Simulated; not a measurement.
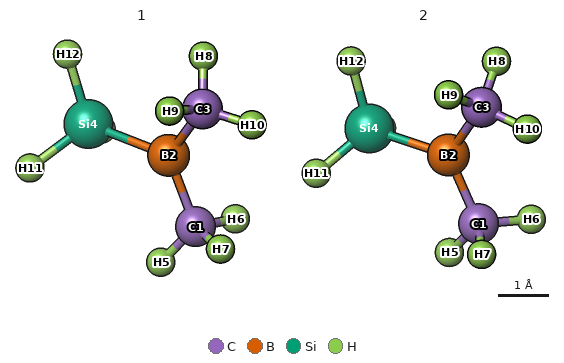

Two geometries of C$_{2}$H$_{9}$BSi (coarse preliminary run), drawn at one scale. One is the start of a relaxation, the other its converged end. The picture is a ball-and-stick view, seen from a free direction.

Method: RKS PBE-D4/def2-SVP. Settings: force threshold 0.03 eV/Å; at most 200 steps.

> Which of the two is the end point?

Structure 1 is the relaxed one. The start comes from a force field. After 11 accepted moves (15 points after the start) the energy has fallen by 47.1 kJ/mol. Largest force component: 2.6 eV/Å at the start, 0.024 eV/Å at the end. The line search rejected the trial steps at points 5, 10, 12, 13 of the run, counted from 0. The forces were under the threshold at step 4 (counted from 0), but the run went on from there. An H atom moves most after the best rigid fit: 0.45 Å. By element the largest moves are H 0.45 Å, Si 0.18 Å, C 0.11 Å, B 0.07 Å. Among the contacts that change: B–Si 1.894 → 2.042 Å, H–Si 1.430 → 1.513 Å, H–Si 1.593 → 1.513 Å, C–H 1.160 → 1.108 Å. Bond angles that change, for instance: B–C–H 112.5° → 104.4°, B–C–H 110.9° → 103.7°, B–C–H 111.2° → 116.7°. Among other motions, groups turn about B–C by about 25°.

A run of the calculation behind this (13 atoms in its input) took 14 s of wall time on 4 threads of Arm Neoverse V2. Launch command: `dft run in.yaml --threads 4 --pin off --events-out ev --progress --plain --max-ram 10444MiB`. The host was shared, and the program was a development build.
